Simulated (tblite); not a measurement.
# C6H10OSi: geometry relaxation

- system: C6H10OSi, SMILES COC1=C[C@@H]([SiH3])C=C1
- method: GFN2-xTB geometry optimisation, gas phase (tblite 0.8.0)

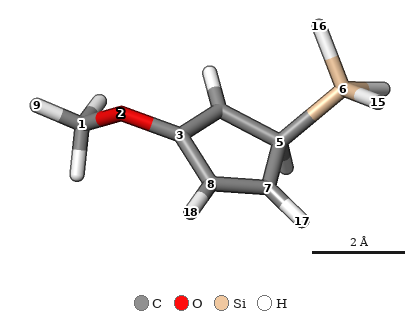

**Figure 1.** The starting structure (stick view, seen at a tilt; atoms are numbered from 1 in the order of the input).

Input:
```
{"job": {"xc": "GFN2-xTB", "basis": "xTB", "kind": "relax"}, "charge": 0, "multiplicity": 1}
C      3.025000     0.731600    -0.055800
O      1.993300     0.667000    -1.056000
C      0.839200     0.005600    -0.667700
C      0.006200     0.513000     0.234100
C     -1.161200    -0.396900     0.456600
Si    -2.780700     0.445600     0.174700
C     -0.856700    -1.486700    -0.510100
C      0.288200    -1.250300    -1.141200
H      3.879400     1.274900    -0.499200
H      3.355800    -0.302600     0.151400
H      2.684400     1.285400     0.830600
H      0.156700     1.435500     0.770500
H     -1.059600    -0.839700     1.476100
H     -3.468300     0.459900     1.483400
H     -3.625200    -0.135900    -0.831400
H     -2.533600     1.865200    -0.143200
H     -1.489900    -2.367400    -0.657200
H      0.738200    -1.897900    -1.898800
```

The first line tells a small driver script what to run in tblite; the rest is the geometry in Å.

Machine: 1 CPU thread, shared host.

Launched with:
```bash
OMP_NUM_THREADS=1 python <driver script> task.json out
```

Log:
```
step      E/eV     max force
  0    -644.44900    2.012
  1    -644.56086    1.193
  2    -644.60087    0.445
  3    -644.62725    0.388
  4    -644.66078    0.363
  5    -644.67344    0.289
  6    -644.68765    0.290
  7    -644.69759    0.292
  8    -644.70603    0.192
  9    -644.71140    0.129
 10    -644.71495    0.117
 11    -644.71793    0.161
 12    -644.72020    0.122
 13    -644.72189    0.087
 14    -644.72358    0.100
 15    -644.72564    0.111
 16    -644.72793    0.104
 17    -644.73030    0.126
 18    -644.73294    0.132
 19    -644.73652    0.199
 20    -644.74169    0.259
 21    -644.74778    0.219
 22    -644.75263    0.141
 23    -644.75596    0.139
 24    -644.75895    0.178
 25    -644.76198    0.188
 26    -644.76497    0.152
 27    -644.76767    0.135
 28    -644.77017    0.121
 29    -644.77277    0.149
 30    -644.77534    0.145
 31    -644.77749    0.097
 32    -644.77927    0.112
 33    -644.78112    0.137
 34    -644.78369    0.141
 35    -644.78753    0.175
 36    -644.79253    0.194
 37    -644.79754    0.148
 38    -644.80126    0.177
 39    -644.80388    0.181
 40    -644.80626    0.254
 41    -644.81100    0.196
 42    -644.82209    0.171
 43    -644.83075    0.199
 44    -644.83859    0.280
 45    -644.84798    0.291
 46    -644.86142    0.280
 47    -644.87246    0.309
 48    -644.87766    0.389
 49    -644.88741    0.204
 50    -644.89221    0.163
 51    -644.89963    0.221
 52    -644.90372    0.212
 53    -644.91202    0.181
 54    -644.92063    0.176
 55    -644.92821    0.181
 56    -644.93324    0.169
 57    -644.93764    0.146
 58    -644.94159    0.187
 59    -644.94519    0.222
 60    -644.94998    0.158
 61    -644.95550    0.115
 62    -644.95814    0.144
 63    -644.96071    0.101
 64    -644.96234    0.101
 65    -644.96372    0.090
 66    -644.96470    0.081
 67    -644.96590    0.083
 68    -644.96732    0.100
 69    -644.96900    0.094
 70    -644.97080    0.110
 71    -644.97272    0.118
 72    -644.97448    0.099
 73    -644.97627    0.084
 74    -644.97741    0.071
 75    -644.97828    0.068
 76    -644.97918    0.060
 77    -644.98009    0.054
 78    -644.98097    0.080
 79    -644.98201    0.091
 80    -644.98339    0.092
 81    -644.98510    0.107
 82    -644.98678    0.089
 83    -644.98820    0.096
 84    -644.98939    0.096
 85    -644.99082    0.088
 86    -644.99286    0.110
 87    -644.99575    0.125
 88    -644.99887    0.145
 89    -645.00131    0.100
 90    -645.00252    0.098
 91    -645.00377    0.068
 92    -645.00462    0.065
 93    -645.00540    0.075
 94    -645.00635    0.084
 95    -645.00734    0.078
 96    -645.00804    0.055
 97    -645.00849    0.041
 98    -645.00887    0.038
 99    -645.00927    0.035
100    -645.00965    0.046
101    -645.00997    0.044
102    -645.01028    0.039
103    -645.01061    0.039
104    -645.01099    0.047
105    -645.01135    0.049
106    -645.01171    0.043
107    -645.01205    0.049
108    -645.01244    0.050
109    -645.01279    0.038
110    -645.01311    0.035
111    -645.01340    0.039
112    -645.01372    0.051
113    -645.01406    0.049
114    -645.01436    0.041
115    -645.01463    0.038
116    -645.01486    0.033
117    -645.01506    0.032
118    -645.01521    0.029
119    -645.01533    0.027
120    -645.01542    0.019
121    -645.01547    0.019
122    -645.01551    0.018
123    -645.01554    0.014
124    -645.01556    0.008
125    -645.01557    0.005
126    -645.01558    0.005
127    -645.01558    0.005
128    -645.01558    0.004
129    -645.01558    0.005
130    -645.01559    0.004
131    -645.01559    0.005
132    -645.01560    0.005
133    -645.01560    0.007
134    -645.01561    0.007
135    -645.01562    0.007
136    -645.01562    0.007
137    -645.01563    0.007
138    -645.01564    0.009
139    -645.01565    0.006
140    -645.01565    0.006
141    -645.01566    0.005
142    -645.01566    0.007
143    -645.01567    0.005
144    -645.01567    0.003
145    -645.01567    0.004
146    -645.01568    0.005
147    -645.01568    0.005
148    -645.01568    0.004
149    -645.01568    0.004
150    -645.01569    0.004
151    -645.01569    0.003
152    -645.01569    0.005
153    -645.01570    0.005
154    -645.01570    0.006
155    -645.01570    0.005
156    -645.01571    0.004
157    -645.01571    0.003
```

Trajectory as extended XYZ (Å, eV, eV/Å), 12 frames, from step=0 to step=157:
```
18
Properties=species:S:1:pos:R:3:forces:R:3 step=0 energy=-644.44900
C     3.0250    0.7316   -0.0558   -0.1400  -0.1380  -0.7490
O     1.9933    0.6670   -1.0560    0.4800  -0.4030  -0.0430
C     0.8392    0.0056   -0.6677    0.6220   0.2860  -0.2500
C     0.0062    0.5130    0.2341   -0.8040   0.3140   1.0640
C    -1.1612   -0.3969    0.4566    1.7260  -0.9070   0.4950
Si   -2.7807    0.4456    0.1747   -1.0140   1.3020   0.5880
C    -0.8567   -1.4867   -0.5101   -0.7490  -0.6860   0.0830
C     0.2882   -1.2503   -1.1412    1.0070  -0.2980  -0.9990
H     3.8794    1.2749   -0.4992   -0.5060  -0.1860   0.0370
H     3.3558   -0.3026    0.1514   -0.1150   0.4380   0.3620
H     2.6844    1.2854    0.8306    0.0800  -0.4020  -0.0900
H     0.1567    1.4355    0.7705   -0.1240  -0.0790   0.0320
H    -1.0596   -0.8397    1.4761   -0.3640   0.3960  -0.4710
H    -3.4683    0.4599    1.4834   -0.0530  -0.0760  -0.1560
H    -3.6252   -0.1359   -0.8314   -0.1830  -0.3020  -0.3420
H    -2.5336    1.8652   -0.1432   -0.0390  -0.1990  -0.0810
H    -1.4899   -2.3674   -0.6572    0.2820   0.5130   0.1610
H     0.7382   -1.8979   -1.8988   -0.1060   0.4270   0.3590
18
Properties=species:S:1:pos:R:3:forces:R:3 step=14 energy=-644.72358
C     3.0156    0.7001   -0.1103    0.0400   0.0330  -0.0030
O     2.0369    0.5397   -1.1113   -0.0100   0.0180   0.0400
C     0.8523    0.0255   -0.6458   -0.0470  -0.0410  -0.0470
C     0.0306    0.5072    0.3088    0.0580  -0.0360   0.0120
C    -1.1244   -0.4128    0.4676    0.0500   0.0300   0.0490
Si   -2.7982    0.4960    0.1998   -0.0370   0.0550   0.0150
C    -0.8329   -1.4868   -0.5156   -0.0070   0.0340   0.0460
C     0.3110   -1.2111   -1.1617   -0.0820  -0.0580   0.0030
H     3.8342    1.2597   -0.5557    0.0310   0.0500  -0.0480
H     3.3902   -0.2768    0.2206   -0.0210   0.0250   0.0500
H     2.6251    1.2468    0.7528    0.0440   0.0030  -0.0010
H     0.1476    1.4155    0.8713    0.0100  -0.0510   0.0640
H    -1.1661   -0.8169    1.4814    0.0080  -0.0290   0.0030
H    -3.5254    0.4555    1.4766    0.0120   0.0250  -0.0450
H    -3.5904   -0.1792   -0.8204   -0.0150  -0.0450  -0.0610
H    -2.5535    1.8873   -0.1781   -0.0120  -0.0310  -0.0100
H    -1.4589   -2.3526   -0.6399   -0.0010   0.0390  -0.0180
H     0.7974   -1.7909   -1.9231   -0.0220  -0.0210  -0.0490
18
Properties=species:S:1:pos:R:3:forces:R:3 step=28 energy=-644.77017
C     3.0408    0.7641   -0.1340    0.0230   0.0140  -0.0210
O     2.0429    0.4451   -1.0754    0.0660  -0.0060  -0.0710
C     0.8581   -0.0316   -0.5844    0.0930   0.0000   0.0320
C     0.1051    0.4103    0.4454   -0.0720   0.0020  -0.0180
C    -1.1115   -0.4325    0.5445   -0.0340  -0.0470   0.0490
Si   -2.7679    0.4885    0.1550    0.0240  -0.0510  -0.0810
C    -0.8899   -1.4642   -0.4976   -0.0850   0.0140  -0.0210
C     0.2280   -1.1886   -1.1846    0.0270   0.0430   0.0170
H     3.8290    1.2744   -0.6849   -0.0050   0.0370  -0.0310
H     3.4584   -0.1472    0.3098   -0.0470  -0.0080   0.0590
H     2.6779    1.4161    0.6634   -0.0450   0.0210  -0.0110
H     0.3101    1.2269    1.1158   -0.0210  -0.0400  -0.0580
H    -1.2342   -0.8561    1.5405    0.0110  -0.0700   0.0520
H    -3.5794    0.5161    1.3737    0.0140   0.0060   0.0600
H    -3.4899   -0.2645   -0.8710   -0.0210   0.0110   0.0140
H    -2.5555    1.8524   -0.3101    0.1090   0.0510  -0.0120
H    -1.5686   -2.2795   -0.6658   -0.0310  -0.0170  -0.0200
H     0.6379   -1.7234   -2.0235   -0.0050   0.0400   0.0610
18
Properties=species:S:1:pos:R:3:forces:R:3 step=42 energy=-644.82209
C     2.9892    0.8644   -0.1494    0.0550   0.0450  -0.0480
O     2.0472    0.3190   -1.0334   -0.0650  -0.0950  -0.0360
C     0.8649   -0.1225   -0.5158   -0.0670   0.0510  -0.0090
C     0.1348    0.2753    0.5513    0.0160  -0.0860   0.0000
C    -1.1103   -0.5306    0.6042   -0.0420  -0.0160  -0.0640
Si   -2.6743    0.4938    0.1262   -0.0470   0.0970   0.1300
C    -0.9511   -1.4781   -0.5191    0.0700  -0.0570  -0.0490
C     0.1728   -1.1930   -1.1949   -0.0240  -0.0530   0.0190
H     3.7759    1.2646   -0.7828    0.0870   0.1450  -0.0260
H     3.4281    0.0926    0.4897   -0.0960  -0.0540   0.1280
H     2.5685    1.6585    0.4690   -0.0140   0.0550   0.0320
H     0.3465    1.0463    1.2694    0.0950  -0.0480  -0.0130
H    -1.2757   -1.0085    1.5685   -0.0360   0.0130  -0.0060
H    -3.4875    0.6621    1.3409    0.0700   0.0590  -0.0700
H    -3.4880   -0.2239   -0.8611    0.0330   0.0620   0.0560
H    -2.2145    1.7737   -0.4070   -0.0820  -0.0030  -0.0140
H    -1.6866   -2.2232   -0.7568    0.0390  -0.0930  -0.0110
H     0.5513   -1.6642   -2.0820    0.0060  -0.0200  -0.0210
18
Properties=species:S:1:pos:R:3:forces:R:3 step=57 energy=-644.93764
C     2.7851    1.0543   -0.1443   -0.0210  -0.0110   0.0560
O     2.0829    0.1525   -0.9615    0.0100  -0.0130   0.1100
C     0.8936   -0.3104   -0.4875   -0.0320  -0.0660  -0.0430
C     0.1880   -0.0136    0.6292   -0.0100   0.0820  -0.1200
C    -1.1202   -0.7211    0.5727    0.0620  -0.0280  -0.0590
Si   -2.4575    0.6162    0.1716    0.0450   0.0610   0.0080
C    -0.9769   -1.5815   -0.6208   -0.0160  -0.0670  -0.0130
C     0.1773   -1.3065   -1.2495   -0.0530  -0.0370  -0.0110
H     3.6930    1.3116   -0.6894   -0.0450   0.0330   0.0100
H     3.0595    0.5922    0.8115   -0.0420   0.0170  -0.0070
H     2.1984    1.9604    0.0538    0.0400  -0.0530  -0.0330
H     0.4345    0.6993    1.3929    0.0310  -0.0300   0.0530
H    -1.4056   -1.2739    1.4687    0.0470   0.1330  -0.0130
H    -3.0558    1.1032    1.4157    0.0560  -0.0210   0.0880
H    -3.5280    0.0668   -0.6539   -0.0260  -0.0900  -0.0290
H    -1.8157    1.7374   -0.5160   -0.0270  -0.0620  -0.0350
H    -1.6942   -2.3240   -0.9180   -0.1060   0.0600   0.0120
H     0.5330   -1.7567   -2.1585    0.0850   0.0920   0.0270
18
Properties=species:S:1:pos:R:3:forces:R:3 step=71 energy=-644.97272
C     2.7084    1.0817   -0.1149    0.0220  -0.0010  -0.0260
O     2.1484    0.0550   -0.8902   -0.0120  -0.0590  -0.0720
C     0.9251   -0.3847   -0.4861    0.0300   0.0000   0.0260
C     0.2108   -0.0656    0.6162   -0.0210   0.0350   0.0020
C    -1.1099   -0.7353    0.5354    0.0220   0.0260  -0.0040
Si   -2.3982    0.6487    0.1811   -0.0860  -0.0710   0.0390
C    -0.9935   -1.5761   -0.6741    0.0420  -0.0300   0.0590
C     0.1833   -1.3347   -1.2787    0.0300  -0.0010   0.0170
H     3.6481    1.3510   -0.5920    0.0420  -0.0110  -0.0080
H     2.8973    0.7503    0.9096    0.0380  -0.0220   0.0570
H     2.0504    1.9550   -0.0893   -0.0390   0.0640   0.0200
H     0.4856    0.6053    1.4095   -0.0380  -0.0410  -0.0050
H    -1.4110   -1.2583    1.4415    0.0040  -0.0560  -0.0610
H    -2.8047    1.1865    1.4819    0.0040   0.0590  -0.0070
H    -3.5604    0.0760   -0.4963   -0.0380  -0.0120   0.0220
H    -1.7899    1.6821   -0.6456    0.0140   0.0410  -0.0610
H    -1.7549   -2.2593   -1.0052   -0.0180   0.0460   0.0280
H     0.5564   -1.7711   -2.1861    0.0040   0.0330  -0.0260
18
Properties=species:S:1:pos:R:3:forces:R:3 step=85 energy=-644.99082
C     2.7360    1.0689   -0.0932    0.0140  -0.0090  -0.0490
O     2.1856    0.0229   -0.8522    0.0050  -0.0410  -0.0280
C     0.9483   -0.3931   -0.4676   -0.0170   0.0700  -0.0050
C     0.2175   -0.0609    0.6199   -0.0520   0.0180   0.0070
C    -1.1076   -0.7202    0.5220   -0.0030   0.0150   0.0010
Si   -2.4448    0.6238    0.1931    0.0630  -0.0090  -0.0570
C    -0.9913   -1.5364   -0.7053    0.0080  -0.0280   0.0160
C     0.1983   -1.3128   -1.2900    0.0140   0.0030   0.0230
H     3.6725    1.3404   -0.5793    0.0010  -0.0260   0.0380
H     2.9288    0.7594    0.9397    0.0170   0.0010  -0.0220
H     2.0633    1.9321   -0.0903    0.0020   0.0620   0.0560
H     0.4876    0.5989    1.4233   -0.0130  -0.0320   0.0020
H    -1.3865   -1.2969    1.4029   -0.0370   0.0430   0.0060
H    -2.7376    1.3227    1.4429    0.0140   0.0110   0.0770
H    -3.6668   -0.0034   -0.3110   -0.0050  -0.0310   0.0320
H    -1.9127    1.5636   -0.7889   -0.0040   0.0030  -0.0420
H    -1.7836   -2.1776   -1.0445    0.0410  -0.0430  -0.0650
H     0.5842   -1.7251   -2.2044   -0.0480  -0.0080   0.0130
18
Properties=species:S:1:pos:R:3:forces:R:3 step=99 energy=-645.00927
C     2.7847    1.0481   -0.0599   -0.0070  -0.0030   0.0050
O     2.1770    0.0732   -0.8679   -0.0060  -0.0120  -0.0100
C     0.9394   -0.3442   -0.4853   -0.0120   0.0040  -0.0240
C     0.1846   -0.0128    0.5863    0.0140  -0.0150  -0.0060
C    -1.1242   -0.7035    0.4804   -0.0210   0.0150   0.0110
Si   -2.4926    0.6133    0.1901   -0.0140  -0.0040   0.0130
C    -0.9758   -1.5345   -0.7336    0.0010   0.0040   0.0350
C     0.2195   -1.2955   -1.2996   -0.0280   0.0150  -0.0150
H     3.7272    1.3027   -0.5419    0.0080  -0.0190  -0.0060
H     2.9822    0.6665    0.9470   -0.0100  -0.0100   0.0210
H     2.1617    1.9453    0.0144   -0.0260   0.0150   0.0150
H     0.4324    0.6504    1.3939   -0.0010   0.0000  -0.0100
H    -1.4043   -1.2725    1.3663    0.0230  -0.0070   0.0130
H    -2.6181    1.4147    1.4124    0.0150  -0.0110  -0.0210
H    -3.7600   -0.0796   -0.0591    0.0240   0.0140  -0.0060
H    -2.1209    1.4623   -0.9375    0.0040  -0.0170  -0.0200
H    -1.7398   -2.2026   -1.0893    0.0280   0.0080   0.0140
H     0.6182   -1.7251   -2.1997    0.0080   0.0210  -0.0090
18
Properties=species:S:1:pos:R:3:forces:R:3 step=114 energy=-645.01436
C     2.7754    1.0445   -0.0412   -0.0170  -0.0020  -0.0030
O     2.1574    0.1087   -0.8884   -0.0030   0.0140  -0.0010
C     0.9237   -0.3201   -0.5058    0.0060   0.0060   0.0010
C     0.1839   -0.0073    0.5817   -0.0040  -0.0100   0.0010
C    -1.1157   -0.7157    0.4947   -0.0030  -0.0330  -0.0100
Si   -2.4787    0.6006    0.1822    0.0030   0.0150  -0.0240
C    -0.9739   -1.5435   -0.7214    0.0070   0.0210  -0.0340
C     0.2012   -1.2721   -1.3160    0.0170   0.0250  -0.0080
H     3.7351    1.2837   -0.4972   -0.0100  -0.0090   0.0040
H     2.9382    0.6312    0.9602    0.0020  -0.0150  -0.0120
H     2.1747    1.9565    0.0472   -0.0030   0.0010  -0.0060
H     0.4320    0.6563    1.3884    0.0150  -0.0060  -0.0020
H    -1.3770   -1.2824    1.3864   -0.0250   0.0080   0.0240
H    -2.5407    1.4720    1.3588   -0.0050  -0.0030  -0.0030
H    -3.7663   -0.0733    0.0040    0.0010  -0.0160   0.0130
H    -2.1345    1.3695   -1.0110    0.0110  -0.0090   0.0080
H    -1.7271   -2.2269   -1.0700   -0.0010   0.0180   0.0290
H     0.5835   -1.6753   -2.2357    0.0080  -0.0070   0.0210
18
Properties=species:S:1:pos:R:3:forces:R:3 step=128 energy=-645.01558
C     2.7746    1.0436   -0.0416    0.0000   0.0000   0.0010
O     2.1432    0.1305   -0.9023   -0.0010   0.0000   0.0000
C     0.9168   -0.3083   -0.5091   -0.0010  -0.0010  -0.0010
C     0.1857   -0.0083    0.5884    0.0020   0.0000   0.0000
C    -1.1121   -0.7188    0.5046    0.0030  -0.0010   0.0000
Si   -2.4739    0.5955    0.1735    0.0030   0.0020  -0.0020
C    -0.9751   -1.5395   -0.7156    0.0000  -0.0010   0.0000
C     0.1936   -1.2584   -1.3187   -0.0010  -0.0010  -0.0010
H     3.7367    1.2762   -0.4951   -0.0010   0.0030   0.0000
H     2.9337    0.6089    0.9511    0.0030  -0.0010   0.0000
H     2.1867    1.9622    0.0631   -0.0030  -0.0010   0.0010
H     0.4418    0.6485    1.3982    0.0000   0.0010   0.0010
H    -1.3825   -1.2787    1.3981    0.0000   0.0000   0.0000
H    -2.5427    1.4828    1.3373    0.0000   0.0020   0.0010
H    -3.7576   -0.0904    0.0101   -0.0010   0.0000   0.0000
H    -2.1223    1.3442   -1.0293    0.0000   0.0000  -0.0010
H    -1.7295   -2.2250   -1.0558   -0.0010   0.0000   0.0000
H     0.5741   -1.6587   -2.2400   -0.0010   0.0000   0.0010
18
Properties=species:S:1:pos:R:3:forces:R:3 step=142 energy=-645.01566
C     2.7732    1.0428   -0.0406   -0.0020  -0.0010   0.0000
O     2.1425    0.1313   -0.9036    0.0010   0.0020  -0.0030
C     0.9167   -0.3089   -0.5101    0.0030   0.0000   0.0030
C     0.1867   -0.0081    0.5880    0.0000  -0.0020   0.0000
C    -1.1112   -0.7182    0.5054   -0.0030   0.0020   0.0010
Si   -2.4719    0.5972    0.1717   -0.0020  -0.0060   0.0020
C    -0.9754   -1.5401   -0.7143   -0.0020   0.0000   0.0030
C     0.1930   -1.2598   -1.3184    0.0010   0.0050  -0.0010
H     3.7293    1.2884   -0.5001   -0.0020   0.0000   0.0010
H     2.9445    0.6008    0.9469    0.0040   0.0000   0.0000
H     2.1779    1.9550    0.0775    0.0000   0.0000  -0.0020
H     0.4438    0.6489    1.3973   -0.0020  -0.0020  -0.0010
H    -1.3821   -1.2767    1.3996   -0.0010   0.0000   0.0000
H    -2.5441    1.4857    1.3346    0.0030  -0.0010  -0.0020
H    -3.7550   -0.0901    0.0072    0.0010   0.0030   0.0000
H    -2.1185    1.3442   -1.0314    0.0000   0.0020  -0.0020
H    -1.7305   -2.2256   -1.0530    0.0020   0.0000  -0.0010
H     0.5724   -1.6605   -2.2400    0.0000  -0.0010   0.0020
18
Properties=species:S:1:pos:R:3:forces:R:3 step=157 energy=-645.01571
C     2.7697    1.0455   -0.0410    0.0000   0.0000   0.0010
O     2.1412    0.1308   -0.9022    0.0020   0.0010   0.0010
C     0.9164   -0.3116   -0.5078    0.0010   0.0000  -0.0010
C     0.1865   -0.0129    0.5909    0.0000   0.0010  -0.0010
C    -1.1120   -0.7215    0.5061    0.0000  -0.0010   0.0000
Si   -2.4674    0.5986    0.1698   -0.0010   0.0010   0.0010
C    -0.9759   -1.5421   -0.7142    0.0000   0.0010  -0.0010
C     0.1927   -1.2610   -1.3177    0.0010  -0.0010   0.0010
H     3.7226    1.2969   -0.5039    0.0000  -0.0010   0.0000
H     2.9476    0.6041    0.9457    0.0010   0.0000   0.0000
H     2.1696    1.9542    0.0795   -0.0010  -0.0010  -0.0010
H     0.4436    0.6419    1.4018    0.0000   0.0010   0.0000
H    -1.3858   -1.2796    1.3994   -0.0030  -0.0010   0.0010
H    -2.5334    1.4894    1.3313    0.0000   0.0010   0.0000
H    -3.7543   -0.0814    0.0074    0.0000   0.0000  -0.0010
H    -2.1117    1.3430   -1.0346    0.0010  -0.0020   0.0010
H    -1.7309   -2.2268   -1.0546    0.0010   0.0000   0.0000
H     0.5727   -1.6612   -2.2392   -0.0010   0.0010   0.0000
```

Summary:

| quantity | value |
| --- | --- |
| outcome | converged |
| total energy | −645.0157 eV |
| wall time | 1.2 s |
| peak memory | 0.18 GiB |

Hardware: one thread of Arm Neoverse V1. The machine was shared with other jobs.
